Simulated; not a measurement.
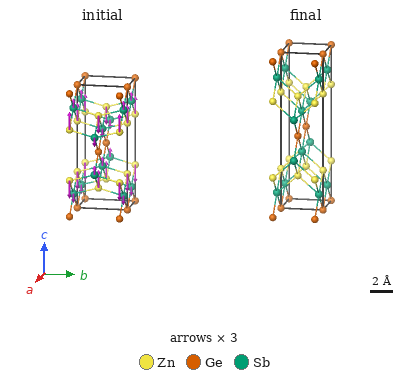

The structure of solid Zn2GeSb2 (built on the Li2PdO2-71 type type) before (left) and after (right) a relaxation, at one scale. The purple arrows give the displacements (the part carried along by the change of the cell is left out), 3 times their true length.

A ball-and-stick model of the conventional cell (2 times the calculation's cell), repeated 2 × 1 × 1 with one cell outlined, seen slightly off an axis. Lengths and directions refer to the drawn axes.

Theory: DFT, PBEsol, plane waves, PAW.

Input
```yaml
crystal:
  lattice:
    - [-1.93883559, 2.41306498, 5.97268536]
    - [1.93883559, -2.41306498, 5.97268536]
    - [1.93883559, 2.41306498, -5.97268536]
  atoms:
    - { symbol: Zn, position: [0.70619937, 0.70619937, 0.0] }
    - { symbol: Zn, position: [0.29380063, 0.29380063, 0.0] }
    - { symbol: Ge, position: [0.0, 0.0, 0.0] }
    - { symbol: Sb, position: [0.15101207, 0.65101207, 0.5] }
    - { symbol: Sb, position: [0.84898793, 0.34898793, 0.5] }
kpoints:
  mp_grid: { grid: [8, 8, 8] }
hamiltonian:
  xc: pbesol
scf:
  occupations: { method: fermi_dirac, width: 0.03 }
relax:
  f_tol: 0.01
  cell: {}
  max_steps: 120
```

Command:
```bash
dft run input.yaml --threads 2 --pin off --max-ram 2211MiB --backend cpu --events-out ev --progress --plain --runs-dir out
```

### Summarise the run.

Over 13 accepted moves (15 points after the start) the energy falls by 305 meV per atom. The largest force component goes from 0.59 to 0.0064 eV/Å. Pressure: 14.51 GPa at the start and 0.00 GPa at the end. The SCF was repeated twice at an unchanged geometry on a basis and grid sized afresh for the cell, which shifted the energy by 19.8 meV per atom at most. The largest moves relative to the cell, 0.59 Å, are those of Zn1 and Zn2. Zn2 goes along −c. Largest moves by element: Zn 0.59 Å, Sb 0.31 Å. Ge stays in place. The drawn cell changes as follows: a 3.878 → 4.056 Å (+4.6 %), b 4.826 → 4.056 Å (−16.0 %), c 11.945 → 15.136 Å (+26.7 %); the volume changes by +11.4 %. Among the contacts that change: Ge3–Sb4 2.648 → 2.833 Å, Zn1–Sb5 2.582 → 2.765 Å, Zn1–Sb4 2.501 → 2.667 Å. Bond angles that change, for instance: Zn2–Sb5–Zn2 149.4° → 99.0°, Sb4–Zn1–Sb4 149.4° → 99.0°, Zn2–Sb5–Ge3 100.3° → 117.0°. The space group stays Immm (No. 71). Cost: 3.8 min on 2 threads of Arm Neoverse V1, with other jobs on the host, peak memory 0.68 GiB.
